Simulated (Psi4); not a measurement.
C2HF2: single-point calculation

- system: C2HF2, multiplicity 2
- method: PBE0/def2-SVP, UKS, dispersion D4 (Psi4 1.11)

The geometry comes from this level: PBE0-D4/def2-TZVP.

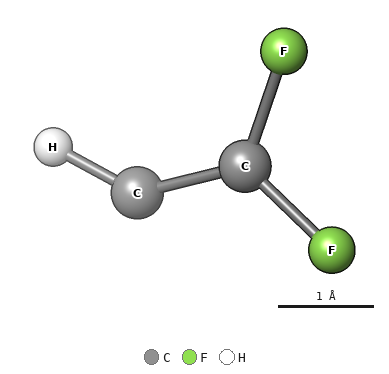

**Figure 1.** The input geometry (ball-and-stick view, seen at a tilt). Bond lengths as drawn: C–C 1.30 Å, C–F 1.31 to 1.32 Å and C–H 1.07 Å.

## The input (c2hf2.in)
```
memory 1.6 GB

molecule system {
  0 2
  C
  C 1 1.300606
  F 2 1.313443 1 124.97595
  F 2 1.320414 1 125.42075 3 179.99785
  H 1 1.072189 2 140.61985 3 -179.99931
  symmetry c1
}

set {
  basis     def2-SVP
  reference uks
}

energy_value = energy("pbe0-d4")
```

Launched with:
```bash
psi4 -n 1 c2hf2.in c2hf2.out
```

## Log
```
Psi4 1.11 release

   => Loading Basis Set <=

    Name: DEF2-SVP
    Role: ORBITAL
    Keyword: BASIS

   => PBE0-D4(BJ,EEQ)ATM: Empirical Dispersion <=

        a1 =       0.400856
        a2 =       5.029288
       alp =      16.000000
        s6 =       1.000000
        s8 =       1.200655
        s9 =       1.000000
        ga =       3.000000
        gc =       2.000000
        wf =       6.000000

         ---------------------------------------------------------
                                   SCF
                              UKS Reference
                        1 Threads,   1525 MiB Core
         ---------------------------------------------------------

  ==> Geometry <==

    Molecular point group: c1
    Full point group: C1

    Geometry (in Angstrom), charge = 0, multiplicity = 2:

       Center              X                  Y                   Z               Mass
    ------------   -----------------  -----------------  -----------------  -----------------
         C           -0.000012306478    -0.010822259348    -1.476622805493    12.000000000000
         C           -0.000012306478    -0.010822259348    -0.176016805493    12.000000000000
         F           -0.000012306478    -1.087047907173     0.576891468610    18.998403162730
         F            0.000028071060     1.065206812871     0.589263904773    18.998403162730
         H           -0.000004114214     0.669441736243    -2.305374968662     1.007825032230

  Running in c1 symmetry.

  Rotational constants: A =      0.38936  B =      0.36664  C =      0.18883 [cm^-1]
  Rotational constants: A =  11672.74972  B =  10991.69094  C =   5660.99377 [MHz]
  Nuclear repulsion =  109.976061309616227

  Charge       = 0
  Multiplicity = 2
  Electrons    = 31
  Nalpha       = 16
  Nbeta        = 15

  ==> Algorithm <==

  SCF Algorithm Type is DF.
  DIIS enabled.
  MOM disabled.
  Fractional occupation disabled.
  Guess Type is SAD.
  Energy threshold   = 1.00e-06
  Density threshold  = 1.00e-06
  Integral threshold = 1.00e-12

  ==> Primary Basis <==

  Basis Set: DEF2-SVP
    Blend: DEF2-SVP
    Number of shells: 27
    Number of basis functions: 61
    Number of Cartesian functions: 65
    Spherical Harmonics?: true
    Max angular momentum: 2

  ==> DFT Potential <==

   => LibXC <=

    Version 7.1.2

   => Composite Functional: PBE0-D4BJEEQATM <=

    PBE0-d4bjeeqatm Hyb-GGA Exchange-Correlation Functional

    Deriv               =              1
    GGA                 =           TRUE
    Meta                =          FALSE

    Exchange Hybrid     =           TRUE
    MP2 Hybrid          =          FALSE

   => Exchange Functionals <=

    0.7500   Perdew, Burke & Ernzerhof

   => Exact (HF) Exchange <=

    0.2500               HF

   => Correlation Functionals <=

    1.0000   Perdew, Burke & Ernzerhof

   => LibXC Density Thresholds  <==

    XC_HYB_GGA_XC_PBEH:  1.00E-15

   => Molecular Quadrature <=

    Radial Scheme          =       TREUTLER
    Pruning Scheme         =           NONE
    Nuclear Scheme         =       TREUTLER

    Blocking Scheme        =         OCTREE
    BS radius alpha        =              1
    Pruning alpha          =              1
    Radial Points          =             75
    Spherical Points       =            302
    Total Points           =         108393
    Total Blocks           =            870
    Max Points             =            256
    Max Functions          =             60
    Weights Tolerance      =       1.00E-15

   => Loading Basis Set <=

    Name: (DEF2-SVP AUX)
    Role: JKFIT
    Keyword: DF_BASIS_SCF

  ==> Integral Setup <==

  DFHelper Memory: AOs need 0.010 GiB; user supplied 0.955 GiB.
  SCF_SUBTYPE=INCORE selected. In-core MEM_DF algorithm will be used.
  Using in-core AOs.

  ==> MemDFJK: Density-Fitted J/K Matrices <==

    J tasked:                   Yes
    K tasked:                   Yes
    wK tasked:                   No
    Memory [MiB]:               977
    Algorithm:                 Core
    Schwarz Cutoff:           1E-12
    Mask sparsity (%):       0.3225
    Fitting Condition:        1E-10

   => Auxiliary Basis Set <=

  Basis Set: (DEF2-SVP AUX)
    Blend: DEF2-UNIVERSAL-JKFIT
    Number of shells: 106
    Number of basis functions: 322
    Number of Cartesian functions: 384
    Spherical Harmonics?: true
    Max angular momentum: 4

  Cached 100.0% of DFT collocation blocks in 0.163 [GiB].

  Minimum eigenvalue in the overlap matrix is 2.6302303899E-03.
  Reciprocal condition number of the overlap matrix is 6.3275995123E-04.
    Using symmetric orthogonalization.

  ==> Pre-Iterations <==

  SCF Guess: Superposition of Atomic Densities via on-the-fly atomic UHF (no occupation information).

   -------------------------
    Irrep   Nso     Nmo
   -------------------------
     A         61      61
   -------------------------
    Total      61      61
   -------------------------

  ==> Iterations <==

                           Total Energy        Delta E     RMS |[F,P]|

   @DF-UKS iter SAD:  -275.54906890997546   -2.75549e+02   0.00000e+00
   @DF-UKS iter   1:  -275.78050748952728   -2.31439e-01   7.21833e-03 DIIS/ADIIS
   @DF-UKS iter   2:  -275.75692061816306    2.35869e-02   7.76141e-03 DIIS/ADIIS
   @DF-UKS iter   3:  -275.87506337616429   -1.18143e-01   2.05882e-03 DIIS/ADIIS
   @DF-UKS iter   4:  -275.88295103990612   -7.88766e-03   2.98567e-04 DIIS/ADIIS
   @DF-UKS iter   5:  -275.88314680213853   -1.95762e-04   1.61340e-04 DIIS/ADIIS
   @DF-UKS iter   6:  -275.88320490580429   -5.81037e-05   6.41621e-05 DIIS
   @DF-UKS iter   7:  -275.88323652506983   -3.16193e-05   2.86922e-05 DIIS
   @DF-UKS iter   8:  -275.88325277011495   -1.62450e-05   1.01199e-05 DIIS
   @DF-UKS iter   9:  -275.88325407960906   -1.30949e-06   8.73499e-06 DIIS
   @DF-UKS iter  10:  -275.88325428026815   -2.00659e-07   1.39724e-06 DIIS
   @DF-UKS iter  11:  -275.88325428974997   -9.48182e-09   3.21491e-07 DIIS
  Energy and wave function converged.

  ==> Post-Iterations <==

   Electrons on quadrature grid:
      Nalpha   =   15.9999959274 ; deviation = -4.073e-06
      Nbeta    =   14.9999947951 ; deviation = -5.205e-06
      Ntotal   =   30.9999907225 ; deviation = -9.278e-06

   @Spin Contamination Metric:   1.237661868E-02
   @S^2 Expected:                7.500000000E-01
   @S^2 Observed:                7.623766187E-01
   @S   Expected:                5.000000000E-01
   @S   Observed:                5.000000000E-01

    Orbital Energies [Eh]
    ---------------------

    Alpha Occupied:

       1A    -24.819792     2A    -24.818585     3A    -10.411968
       4A    -10.279865     5A     -1.316477     6A     -1.251308
       7A     -0.816093     8A     -0.663035     9A     -0.608994
      10A     -0.556944    11A     -0.550997    12A     -0.473210
      13A     -0.469953    14A     -0.453051    15A     -0.310389
      16A     -0.298974

    Alpha Virtual:

      17A      0.023480    18A      0.093384    19A      0.156427
      20A      0.221111    21A      0.296867    22A      0.418429
      23A      0.452411    24A      0.467322    25A      0.508570
      26A      0.535525    27A      0.562359    28A      0.659836
      29A      0.724632    30A      0.793329    31A      1.116246
      32A      1.146334    33A      1.159565    34A      1.185953
      35A      1.365666    36A      1.371049    37A      1.373021
      38A      1.489077    39A      1.490225    40A      1.635646
      41A      1.637739    42A      1.735783    43A      1.812485
      44A      1.880502    45A      1.933405    46A      1.955690
      47A      2.159346    48A      2.335395    49A      2.397931
      50A      2.589068    51A      2.966166    52A      3.030346
      53A      3.038211    54A      3.051163    55A      3.075468
      56A      3.284160    57A      3.321733    58A      3.353855
      59A      3.669867    60A      3.781858    61A      3.965655

    Beta Occupied:

       1A    -24.818190     2A    -24.818071     3A    -10.413924
       4A    -10.261586     5A     -1.314535     6A     -1.248512
       7A     -0.789845     8A     -0.654547     9A     -0.601472
      10A     -0.553944    11A     -0.540436    12A     -0.471422
      13A     -0.464074    14A     -0.449504    15A     -0.283574

    Beta Virtual:

      16A     -0.105885    17A      0.032634    18A      0.104672
      19A      0.157110    20A      0.239494    21A      0.314173
      22A      0.425497    23A      0.471822    24A      0.502341
      25A      0.516548    26A      0.568505    27A      0.574093
      28A      0.678230    29A      0.741749    30A      0.811736
      31A      1.117151    32A      1.146339    33A      1.165693
      34A      1.188377    35A      1.369991    36A      1.379509
      37A      1.382322    38A      1.519957    39A      1.522803
      40A      1.634800    41A      1.656956    42A      1.768892
      43A      1.819858    44A      1.884355    45A      1.941688
      46A      1.994467    47A      2.182710    48A      2.353174
      49A      2.412864    50A      2.621760    51A      2.979108
      52A      3.030634    53A      3.039527    54A      3.051665
      55A      3.077157    56A      3.297263    57A      3.321662
      58A      3.354500    59A      3.673353    60A      3.784753
      61A      3.972042

    Final Occupation by Irrep:
              A
    DOCC [    15 ]
    SOCC [     1 ]
    NA   [    16 ]
    NB   [    15 ]

  @DF-UKS Final Energy:  -275.88325428974997

   => Energetics <=

    Nuclear Repulsion Energy =            109.9760613096162274
    One-Electron Energy =                -598.7449613780117943
    Two-Electron Energy =                 236.9900014543948714
    DFT Exchange-Correlation Energy =     -24.1026323821649804
    Empirical Dispersion Energy =          -0.0017232935842642
    VV10 Nonlocal Energy =                  0.0000000000000000
    Total Energy =                       -275.8832542897499707

  UHF NO Occupations:
  HONO-2 :   14  A 1.9990846
  HONO-1 :   15  A 1.9950275
  HONO-0 :   16  A 1.0000000
  LUNO+0 :   17  A 0.0049725
  LUNO+1 :   18  A 0.0009154
  LUNO+2 :   19  A 0.0001998
  LUNO+3 :   20  A 0.0000925

Computation Completed

Properties will be evaluated at   0.000000,   0.000000,   0.000000 [a0]

Properties computed using the SCF density matrix

 Multipole Moments:

 ------------------------------------------------------------------------------------
     Multipole            Electronic (a.u.)      Nuclear  (a.u.)        Total (a.u.)
 ------------------------------------------------------------------------------------

 L = 1.  Multiply by 2.5417464519 to convert [e a0] to [Debye]
 Dipole X            :          0.0000122           -0.0000187           -0.0000065
 Dipole Y            :         -0.4263155            0.6481851            0.2218696
 Dipole Z            :          2.8605277           -3.2613163           -0.4007886
 Magnitude           :                                                    0.4581022

 ------------------------------------------------------------------------------------

	total time  =         17 seconds =       0.28 minutes

    Psi4 run time: 0:00:17.67
```

## Results in brief

| quantity | value |
| --- | --- |
| outcome | converged |
| total energy | −275.883254 hartree |
| dispersion energy | −0.001723 hartree |
| basis functions | 61 |
| ⟨S²⟩ | 0.762 |
| dipole moment | 1.16 D |
| hardware | 1 thread of Intel Xeon @ 2.50GHz (Skylake/Cascade Lake), 189 GiB of memory available, shared host |
| wall time | 22 s |
| peak memory | 0.38 GiB |
